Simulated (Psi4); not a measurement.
**CAM-B3LYP/6-311++G(3df,3pd) (density fitting, sweep point 9) run of NO2F (nitryl fluoride)**

Aim: the vertical singlet–triplet gap of NO2F (nitryl fluoride) at CAM-B3LYP/6-311++G(3df,3pd) (density fitting, sweep point 9), from 2 runs. 

The results are computed with Psi4 1.11.

### Step 1. The molecule

The species is NO2F (4 atoms), meant as a singlet with charge 0. As SMILES, `O=[N+]([O-])F`. The coordinates come from a PBE0-D4/def2-TZVP relaxation.

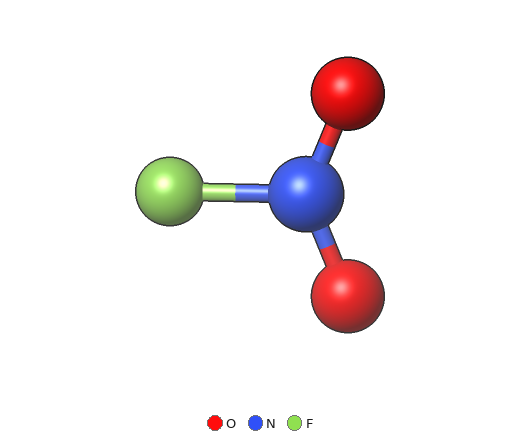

The structure, seen from a chosen angle (oxygen red, nitrogen blue, fluorine green).

### Step 2. The energy at CAM-B3LYP/6-311++G(3df,3pd) (density fitting, sweep point 9)

The input, input.dat:

```
memory 1.6 GB

molecule system {
  O      0.188290     0.469930     1.120250
  N      0.079720    -0.071800     0.089140
  O      0.476580    -1.068680    -0.376880
  F     -0.744590     0.670550    -0.832510
  units angstrom
  symmetry c1
}

set {
  basis 6-311++G(3df,3pd)
  reference rks
  puream true
  scf_type df
  dft_radial_points 99
  dft_spherical_points 590
}

E, wfn = energy('cam-b3lyp', return_wfn=True)
```

The run is started by

```console
$ psi4 -i input.dat -o output.dat -n 1
```

output.dat, shortened:

```text
[...]
  Running in c1 symmetry.
[...]
  Nuclear repulsion =  124.476506262533732
[...]
  Multiplicity = 1
[...]
  Nalpha       = 16
  Nbeta        = 16
[...]
    Number of basis functions: 156
[...]
   @DF-RKS iter   1:  -304.72457414232190   -5.07634e-02   5.06054e-03 DIIS/ADIIS
[...]
   @DF-RKS iter   8:  -304.91652421687354   -2.90875e-07   5.26879e-07 DIIS
[...]
    Orbital Energies [Eh]
    ---------------------
    Doubly Occupied:
       1A    -24.813980     2A    -19.321591     3A    -19.321574
       4A    -14.754873     5A     -1.458839     6A     -1.300373
       7A     -1.270415     8A     -0.803742     9A     -0.721450
      10A     -0.714749    11A     -0.675592    12A     -0.550090
      13A     -0.530214    14A     -0.486587    15A     -0.465144
      16A     -0.443602
[...]
  @DF-RKS Final Energy:  -304.91652421687354
   => Energetics <=
    Nuclear Repulsion Energy =            124.4765062625337322
    One-Electron Energy =                -665.9680526033265551
    Two-Electron Energy =                 262.0951498758423099
    DFT Exchange-Correlation Energy =     -25.5201277519229990
    Empirical Dispersion Energy =           0.0000000000000000
    VV10 Nonlocal Energy =                  0.0000000000000000
    Total Energy =                       -304.9165242168735404
[...]
 Multipole Moments:
 ------------------------------------------------------------------------------------
     Multipole            Electronic (a.u.)      Nuclear  (a.u.)        Total (a.u.)
 ------------------------------------------------------------------------------------
 L = 1.  Multiply by 2.5417464519 to convert [e a0] to [Debye]
 Dipole X            :         -0.6001699            0.6708565            0.0706866
 Dipole Y            :          0.5404742           -0.6041481           -0.0636739
 Dipole Z            :         -0.6710428            0.7500699            0.0790272
 Magnitude           :                                                    0.1236780
[...]
```

Run time: 15 s. Hardware: 1 thread of Intel Xeon at 2.70GHz, shared host; peak memory 1.3 GiB.

### Step 3. The triplet, same level

The input, input.inp:

```
memory 1600 mb

molecule {
  0 3
  O      0.188290     0.469930     1.120250
  N      0.079720    -0.071800     0.089140
  O      0.476580    -1.068680    -0.376880
  F     -0.744590     0.670550    -0.832510
  symmetry c1
}

set basis 6-311++G(3df,3pd)
set reference uks
set puream true
set scf_type df
set dft_radial_points 99
set dft_spherical_points 590
set maxiter 100

e, wfn = energy('cam-b3lyp', return_wfn=True)
print_variables()
```

The run is started by

```console
$ psi4 -i input.inp -o input.out -n 1
```

input.out, shortened:

```text
[...]
  Running in c1 symmetry.
[...]
  Nuclear repulsion =  124.476506262533732
[...]
  Multiplicity = 3
[...]
  Nalpha       = 17
  Nbeta        = 15
[...]
    Number of basis functions: 156
[...]
   @DF-UKS iter   1:  -304.65228202224040    2.15287e-02   3.33304e-03 ADIIS/DIIS
[...]
   @DF-UKS iter  10:  -304.74746965265433   -4.13437e-08   4.21940e-07 DIIS
[...]
   @S^2 Observed:                2.024807540E+00
[...]
    Orbital Energies [Eh]
    ---------------------
    Alpha Occupied:
       1A    -24.812539     2A    -19.352169     3A    -19.352142
       4A    -14.658454     5A     -1.460106     6A     -1.299360
       7A     -1.288308     8A     -0.811114     9A     -0.735648
      10A     -0.732092    11A     -0.693429    12A     -0.567873
      13A     -0.534854    14A     -0.519955    15A     -0.519685
      16A     -0.498764    17A     -0.275659
    Alpha Virtual:
      18A      0.010458    19A      0.068674    20A      0.093244
      21A      0.103222    22A      0.114921    23A      0.183793
      24A      0.203594    25A      0.211976    26A      0.230211
[...]
  @DF-UKS Final Energy:  -304.74746965265433
   => Energetics <=
    Nuclear Repulsion Energy =            124.4765062625337322
    One-Electron Energy =                -665.9509534392454952
    Two-Electron Energy =                 262.2864021233576182
    DFT Exchange-Correlation Energy =     -25.5594245993001365
    Empirical Dispersion Energy =           0.0000000000000000
    VV10 Nonlocal Energy =                  0.0000000000000000
    Total Energy =                       -304.7474696526543312
[...]
 Multipole Moments:
 ------------------------------------------------------------------------------------
     Multipole            Electronic (a.u.)      Nuclear  (a.u.)        Total (a.u.)
 ------------------------------------------------------------------------------------
 L = 1.  Multiply by 2.5417464519 to convert [e a0] to [Debye]
 Dipole X            :         -0.5697534            0.6708565            0.1011031
 Dipole Y            :          0.5131521           -0.6041481           -0.0909961
 Dipole Z            :         -0.6369424            0.7500699            0.1131275
 Magnitude           :                                                    0.1769179
[...]
```

It took 26 s on 1 thread of Intel Xeon at 2.70GHz, shared host; peak memory 1.3 GiB.

### Step 4. What came out

At CAM-B3LYP/6-311++G(3df,3pd) (density fitting, sweep point 9):

| quantity | value |
| --- | --- |
| singlet: total energy | -304.91652 Eh |
| singlet: dipole moment | 0.31 D |
| singlet: HOMO energy | -12.07 eV |
| singlet: LUMO energy | -1.54 eV |
| singlet: HOMO–LUMO gap | 10.53 eV |
| triplet: total energy | -304.74747 Eh |
| triplet: dipole moment | 0.45 D |
| triplet: HOMO energy (highest over α and β) | -7.50 eV |
| triplet: LUMO energy (lowest over α and β) | -6.15 eV |
| triplet: ⟨S²⟩ | 2.025 |
| vertical energy of the triplet above the singlet | 4.600 eV |

**Reading.** At this shape the triplet lies 4.60 eV (444 kJ/mol) above the singlet.
